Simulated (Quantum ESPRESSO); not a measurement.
**Fields calculation of SiH$_{4}$Se**

System: SiH$_{4}$Se (6 atoms in the cell).
Method: Kohn-Sham DFT of a periodic cell, PBE, PseudoDojo 0.4.1 SR PBE standard, no spin polarisation (Quantum ESPRESSO 7.5).

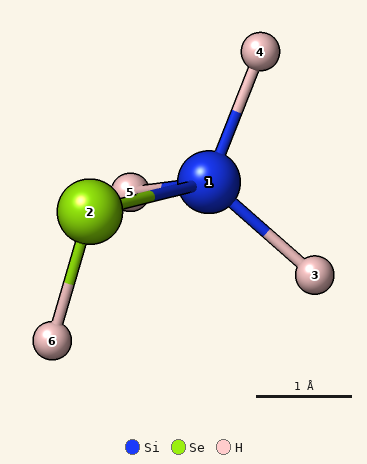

The structure as given in the input (ball-and-stick view of the molecule without its box, seen at a tilt; atoms are numbered from 1 in the order of the input). Bond lengths as drawn: H–Se 1.47 Å, H–Si 1.48 Å and Se–Si 2.28 Å.

### The input
```
&CONTROL
  calculation = 'scf'
  prefix = 'pwscf'
  outdir = './tmp'
  pseudo_dir = './pseudo'
  tprnfor = .true.
  disk_io = 'low'
/
&SYSTEM
  ibrav = 0
  celldm(1) = 8
  nat = 6
  ntyp = 3
  ecutwfc = 86
  nbnd = 19
  occupations = 'smearing'
  smearing = 'fd'
  degauss = 0.00367493
/
&ELECTRONS
  conv_thr = 1.2d-09
  electron_maxstep = 120
  mixing_beta = 0.5
/
ATOMIC_SPECIES
Si    28.0850 Si.upf
Se    78.9710 Se.upf
H      1.0080 H.upf
CELL_PARAMETERS alat
  2.8345891869387   0.0000000000000   0.0000000000000
  0.0000000000000   2.8345891869387   0.0000000000000
  0.0000000000000   0.0000000000000   3.0708049525169
ATOMIC_POSITIONS crystal
Si     0.5101416700    0.5009291700    0.4617384600
Se     0.6054250000    0.4994625000    0.6133923100
H      0.3967416700    0.5483208300    0.4745000000
H      0.5024583300    0.3821708300    0.4310615400
H      0.5705250000    0.5652875000    0.3817615400
H      0.6014166700    0.6213291700    0.6234692300
K_POINTS gamma
```

### File pp_density.in
```
&INPUTPP
  prefix = 'pwscf'
  outdir = './tmp'
  filplot = 'density.dat'
  plot_num = 0
/
&PLOT
  nfile = 1
  filepp(1) = 'density.dat'
  iflag = 3
  output_format = 6
  fileout = 'density.cube'
/
```

### File pp_potential.in
```
&INPUTPP
  prefix = 'pwscf'
  outdir = './tmp'
  filplot = 'potential.dat'
  plot_num = 11
/
&PLOT
  nfile = 1
  filepp(1) = 'potential.dat'
  iflag = 3
  output_format = 6
  fileout = 'potential.cube'
/
```

### File pp_elf.in
```
&INPUTPP
  prefix = 'pwscf'
  outdir = './tmp'
  filplot = 'elf.dat'
  plot_num = 8
/
&PLOT
  nfile = 1
  filepp(1) = 'elf.dat'
  iflag = 3
  output_format = 6
  fileout = 'elf.cube'
/
```

### File pp_potential_ks.in
```
&INPUTPP
  prefix = 'pwscf'
  outdir = './tmp'
  filplot = 'potential_ks.dat'
  plot_num = 1
/
&PLOT
  nfile = 1
  filepp(1) = 'potential_ks.dat'
  iflag = 3
  output_format = 6
  fileout = 'potential_ks.cube'
/
```

Command:
```bash
OMP_NUM_THREADS=1 pw.x -in pw.in > pw.out
OMP_NUM_THREADS=1 pp.x -in pp_density.in > pp_density.out
OMP_NUM_THREADS=1 pp.x -in pp_potential.in > pp_potential.out
OMP_NUM_THREADS=1 pp.x -in pp_elf.in > pp_elf.out
OMP_NUM_THREADS=1 pp.x -in pp_potential_ks.in > pp_potential_ks.out
```

### The program's output
```
This program is part of the open-source Quantum ESPRESSO suite
     for quantum simulation of materials; please cite
         "P. Giannozzi et al., J. Phys.:Condens. Matter 21 395502 (2009);
         "P. Giannozzi et al., J. Phys.:Condens. Matter 29 465901 (2017);
         "P. Giannozzi et al., J. Chem. Phys. 152 154105 (2020);
          URL
     in publications or presentations arising from this work. More details at

     gamma-point specific algorithms are used

     G-vector sticks info
     --------------------
     sticks:   dense  smooth     PW     G-vecs:    dense   smooth      PW
     Sum       14061   14061   3521              1361125  1361125  170185

     Using Slab Decomposition

     bravais-lattice index     =            0
     lattice parameter (alat)  =       8.0000  a.u.
     unit-cell volume          =   12632.8822 (a.u.)^3
     number of atoms/cell      =            6
     number of atomic types    =            3
     number of electrons       =        24.00
     number of Kohn-Sham states=           19
     kinetic-energy cutoff     =      86.0000  Ry
     charge density cutoff     =     344.0000  Ry
     scf convergence threshold =      1.2E-09
     mixing beta               =       0.5000
     number of iterations used =            8  plain     mixing
     Exchange-correlation= PBE
                           (   1   4   3   4   0   0   0)

     celldm(1)=   8.000000  celldm(2)=   0.000000  celldm(3)=   0.000000
     celldm(4)=   0.000000  celldm(5)=   0.000000  celldm(6)=   0.000000

     crystal axes: (cart. coord. in units of alat)
               a(1) = (   2.834589   0.000000   0.000000 )
               a(2) = (   0.000000   2.834589   0.000000 )
               a(3) = (   0.000000   0.000000   3.070805 )

     reciprocal axes: (cart. coord. in units 2 pi/alat)
               b(1) = (  0.352785  0.000000  0.000000 )
               b(2) = (  0.000000  0.352785  0.000000 )
               b(3) = (  0.000000  0.000000  0.325648 )

     PseudoPot. # 1 for Si read from file:
     Si.upf
     Pseudo is Norm-conserving + core correction, Zval =  4.0
     Generated using ONCVPSP code by D. R. Hamann
     Using radial grid of 1510 points,  6 beta functions with:
                l(1) =   0
                l(2) =   0
                l(3) =   1
                l(4) =   1
                l(5) =   2
                l(6) =   2

     PseudoPot. # 2 for Se read from file:
     Se.upf
     Pseudo is Norm-conserving + core correction, Zval = 16.0
     Generated using ONCVPSP code by D. R. Hamann
     Using radial grid of 1214 points,  6 beta functions with:
                l(1) =   0
                l(2) =   0
                l(3) =   1
                l(4) =   1
                l(5) =   2
                l(6) =   2

     PseudoPot. # 3 for H  read from file:
     H.upf
     Pseudo is Norm-conserving, Zval =  1.0
     Generated using ONCVPSP code by D. R. Hamann
     Using radial grid of 1166 points,  3 beta functions with:
                l(1) =   0
                l(2) =   0
                l(3) =   1

     atomic species   valence    mass     pseudopotential
     Si                4.00    28.08500     Si( 1.00)
     Se               16.00    78.97100     Se( 1.00)
     H                 1.00     1.00800     H ( 1.00)

     No symmetry found

   Cartesian axes

     site n.     atom                  positions (alat units)
         1        Si     tau(   1) = (   1.4460421   1.4199284   1.4179087  )
         2        Se     tau(   2) = (   1.7161312   1.4157710   1.8836081  )
         3        H      tau(   3) = (   1.1245996   1.5542643   1.4570969  )
         4        H      tau(   4) = (   1.4242629   1.0832973   1.3237059  )
         5        H      tau(   5) = (   1.6172040   1.6023578   1.1723152  )
         6        H      tau(   6) = (   1.7047692   1.7612129   1.9145524  )

     number of k points=     1  Fermi-Dirac smearing, width (Ry)=  0.0037
                       cart. coord. in units 2pi/alat
        k(    1) = (   0.0000000   0.0000000   0.0000000), wk =   2.0000000

     Dense  grid:   680563 G-vectors     FFT dimensions: ( 135, 135, 150)

     Initial potential from superposition of free atoms

     starting charge      23.9993, renormalised to      24.0000

     negative rho (up, down):  5.966E-05 0.000E+00
     Starting wfcs are   17 randomized atomic wfcs +    2 random wfcs

     Self-consistent Calculation

     iteration #  1     ecut=    86.00 Ry     beta= 0.50
     Davidson diagonalization with overlap
     ethr =  1.00E-02,  avg # of iterations =  5.0

     negative rho (up, down):  2.626E-05 0.000E+00

     total energy              =    -255.61165910 Ry
     estimated scf accuracy    <       0.26551777 Ry

     iteration #  2     ecut=    86.00 Ry     beta= 0.50
     Davidson diagonalization with overlap
     ethr =  1.11E-03,  avg # of iterations =  2.0

     negative rho (up, down):  2.949E-06 0.000E+00

     total energy              =    -255.60764294 Ry
     estimated scf accuracy    <       0.03743131 Ry

     iteration #  3     ecut=    86.00 Ry     beta= 0.50
     Davidson diagonalization with overlap
     ethr =  1.56E-04,  avg # of iterations = 11.0

     negative rho (up, down):  7.478E-07 0.000E+00

     total energy              =    -255.61200958 Ry
     estimated scf accuracy    <       0.00067293 Ry

     iteration #  4     ecut=    86.00 Ry     beta= 0.50
     Davidson diagonalization with overlap
     c_bands:  1 eigenvalues not converged
     ethr =  2.80E-06,  avg # of iterations = 20.0

     negative rho (up, down):  7.748E-08 0.000E+00

     total energy              =    -255.61210652 Ry
     estimated scf accuracy    <       0.00008272 Ry

     iteration #  5     ecut=    86.00 Ry     beta= 0.50
     Davidson diagonalization with overlap
     ethr =  3.45E-07,  avg # of iterations =  5.0

     total energy              =    -255.61211193 Ry
     estimated scf accuracy    <       0.00000714 Ry

     iteration #  6     ecut=    86.00 Ry     beta= 0.50
     Davidson diagonalization with overlap
     ethr =  2.98E-08,  avg # of iterations =  2.0

     total energy              =    -255.61211268 Ry
     estimated scf accuracy    <       0.00000060 Ry

     iteration #  7     ecut=    86.00 Ry     beta= 0.50
     Davidson diagonalization with overlap
     ethr =  2.51E-09,  avg # of iterations =  2.0

     total energy              =    -255.61211275 Ry
     estimated scf accuracy    <       0.00000003 Ry

     iteration #  8     ecut=    86.00 Ry     beta= 0.50
     Davidson diagonalization with overlap
     ethr =  1.22E-10,  avg # of iterations =  2.0

     total energy              =    -255.61211276 Ry
     estimated scf accuracy    <          4.0E-09 Ry

     iteration #  9     ecut=    86.00 Ry     beta= 0.50
     Davidson diagonalization with overlap
     ethr =  1.68E-11,  avg # of iterations =  2.0

     End of self-consistent calculation

          k = 0.0000 0.0000 0.0000 ( 85093 PWs)   bands (ev):

   -52.0016 -51.9817 -51.7628 -51.6641 -51.6266 -17.8252 -12.9644  -9.6137
    -8.4835  -8.2520  -7.5917  -5.6290  -0.9472  -0.7783   0.0526   0.1966
     0.3570   0.5191   0.8093

     the Fermi energy is    -3.7354 ev

!    total energy              =    -255.61211276 Ry
     estimated scf accuracy    <          2.5E-10 Ry
     smearing contrib. (-TS)   =       0.00000000 Ry
     internal energy E=F+TS    =    -255.61211276 Ry

     The total energy is F=E-TS. E is the sum of the following terms:
     one-electron contribution =    -396.92515977 Ry
     hartree contribution      =     194.59596446 Ry
     xc contribution           =     -54.21158612 Ry
     ewald contribution        =       0.92866867 Ry

     convergence has been achieved in   9 iterations

     Forces acting on atoms (cartesian axes, Ry/au):

     atom    1 type  1   force =    -0.00120059    0.00215492   -0.00153948
     atom    2 type  2   force =     0.00475328   -0.01015770    0.00655897
     atom    3 type  3   force =    -0.00525190    0.00180854    0.00001425
     atom    4 type  3   force =    -0.00006585   -0.00525012   -0.00100208
     atom    5 type  3   force =     0.00236316    0.00252696   -0.00440210
     atom    6 type  3   force =    -0.00059810    0.00891739    0.00037045

     Total force =     0.018656     Total SCF correction =     0.000072

=------------------------------------------------------------------------------=
   JOB DONE.
=------------------------------------------------------------------------------=
```

### File pp_density.out
```
This program is part of the open-source Quantum ESPRESSO suite
     for quantum simulation of materials; please cite
         "P. Giannozzi et al., J. Phys.:Condens. Matter 21 395502 (2009);
         "P. Giannozzi et al., J. Phys.:Condens. Matter 29 465901 (2017);
         "P. Giannozzi et al., J. Chem. Phys. 152 154105 (2020);
          URL
     in publications or presentations arising from this work. More details at

     ./tmp/pwscf.save/

     IMPORTANT: XC functional enforced from input :
     Exchange-correlation= PBE
                           (   1   4   3   4   0   0   0)
     Any further DFT definition will be discarded
     Please, verify this is what you really want

     G-vector sticks info
     --------------------
     sticks:   dense  smooth     PW     G-vecs:    dense   smooth      PW
     Sum       14061   14061   3521              1361125  1361125  170185

     Using Slab Decomposition

     Calling punch_plot, plot_num =   0
     Writing data to file  density.dat
     Reading data from file  density.dat

     Writing data to be plotted to file density.cube
     Plot Type: 3D                     Output format: Gaussian cube

=------------------------------------------------------------------------------=
   JOB DONE.
=------------------------------------------------------------------------------=
```

### File pp_potential.out
```
This program is part of the open-source Quantum ESPRESSO suite
     for quantum simulation of materials; please cite
         "P. Giannozzi et al., J. Phys.:Condens. Matter 21 395502 (2009);
         "P. Giannozzi et al., J. Phys.:Condens. Matter 29 465901 (2017);
         "P. Giannozzi et al., J. Chem. Phys. 152 154105 (2020);
          URL
     in publications or presentations arising from this work. More details at

     ./tmp/pwscf.save/

     IMPORTANT: XC functional enforced from input :
     Exchange-correlation= PBE
                           (   1   4   3   4   0   0   0)
     Any further DFT definition will be discarded
     Please, verify this is what you really want

     G-vector sticks info
     --------------------
     sticks:   dense  smooth     PW     G-vecs:    dense   smooth      PW
     Sum       14061   14061   3521              1361125  1361125  170185

     Using Slab Decomposition

     Calling punch_plot, plot_num =  11
     Writing data to file  potential.dat
     Reading data from file  potential.dat

     Writing data to be plotted to file potential.cube
     Plot Type: 3D                     Output format: Gaussian cube

=------------------------------------------------------------------------------=
   JOB DONE.
=------------------------------------------------------------------------------=
```

### File pp_elf.out
```
This program is part of the open-source Quantum ESPRESSO suite
     for quantum simulation of materials; please cite
         "P. Giannozzi et al., J. Phys.:Condens. Matter 21 395502 (2009);
         "P. Giannozzi et al., J. Phys.:Condens. Matter 29 465901 (2017);
         "P. Giannozzi et al., J. Chem. Phys. 152 154105 (2020);
          URL
     in publications or presentations arising from this work. More details at

     ./tmp/pwscf.save/

     IMPORTANT: XC functional enforced from input :
     Exchange-correlation= PBE
                           (   1   4   3   4   0   0   0)
     Any further DFT definition will be discarded
     Please, verify this is what you really want

     G-vector sticks info
     --------------------
     sticks:   dense  smooth     PW     G-vecs:    dense   smooth      PW
     Sum       14061   14061   3521              1361125  1361125  170185

     Using Slab Decomposition

     Calling punch_plot, plot_num =   8
     Message from routine do_elf_kin:
     elf/kin + US not fully implemented
     Writing data to file  elf.dat
     Reading data from file  elf.dat

     Writing data to be plotted to file elf.cube
     Plot Type: 3D                     Output format: Gaussian cube

=------------------------------------------------------------------------------=
   JOB DONE.
=------------------------------------------------------------------------------=
```

### File pp_potential_ks.out
```
This program is part of the open-source Quantum ESPRESSO suite
     for quantum simulation of materials; please cite
         "P. Giannozzi et al., J. Phys.:Condens. Matter 21 395502 (2009);
         "P. Giannozzi et al., J. Phys.:Condens. Matter 29 465901 (2017);
         "P. Giannozzi et al., J. Chem. Phys. 152 154105 (2020);
          URL
     in publications or presentations arising from this work. More details at

     ./tmp/pwscf.save/

     IMPORTANT: XC functional enforced from input :
     Exchange-correlation= PBE
                           (   1   4   3   4   0   0   0)
     Any further DFT definition will be discarded
     Please, verify this is what you really want

     G-vector sticks info
     --------------------
     sticks:   dense  smooth     PW     G-vecs:    dense   smooth      PW
     Sum       14061   14061   3521              1361125  1361125  170185

     Using Slab Decomposition

     Calling punch_plot, plot_num =   1
     Writing data to file  potential_ks.dat
     Reading data from file  potential_ks.dat

     Writing data to be plotted to file potential_ks.cube
     Plot Type: 3D                     Output format: Gaussian cube

=------------------------------------------------------------------------------=
   JOB DONE.
=------------------------------------------------------------------------------=
```

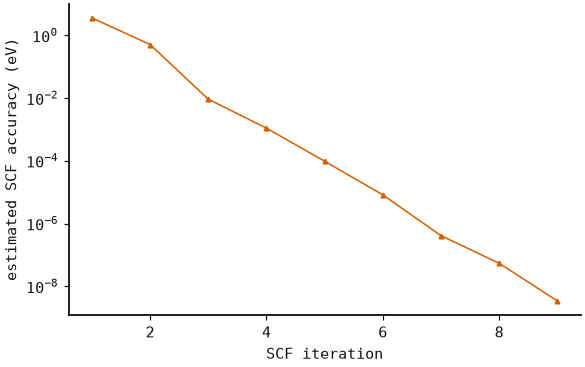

Convergence of the self-consistent field: estimated SCF accuracy against the iteration. The field takes 9 iterations in all.

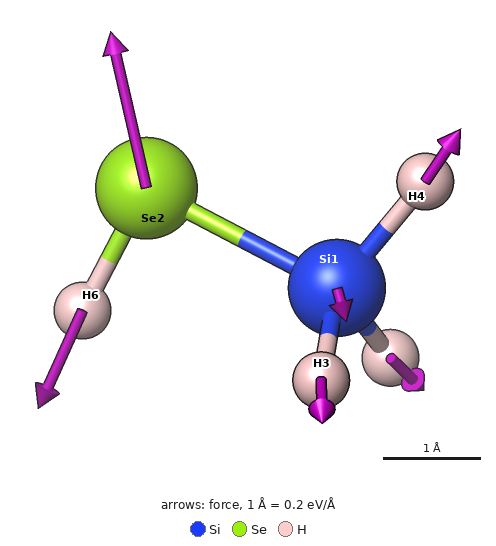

Forces on the atoms as pink arrows (ball-and-stick view of the molecule without its box, seen at a tilt; atoms are numbered from 1 in the order of the input). The largest act on Se2 (0.33 eV/Å); H6 (0.23 eV/Å); H3, H5 (0.14 eV/Å); H4 (0.14 eV/Å). The geometry is not a stationary point of this energy.

### Results in brief

```csv
quantity,value
outcome,converged
electrons treated,24
free energy,−3477.7800 eV
Fermi energy of the self-consistent step,−3.735 eV
gap on the k-point mesh,4.68 eV
dipole moment,0.72 Debye
largest force (length of the vector),0.334 eV/Å
hardware,"1 thread of AMD EPYC (Zen 3), 189 GiB of memory available, shared host"
wall time,3.4 min
peak memory,0.93 GiB
```

### Notes

Notes on the run: negative rho.
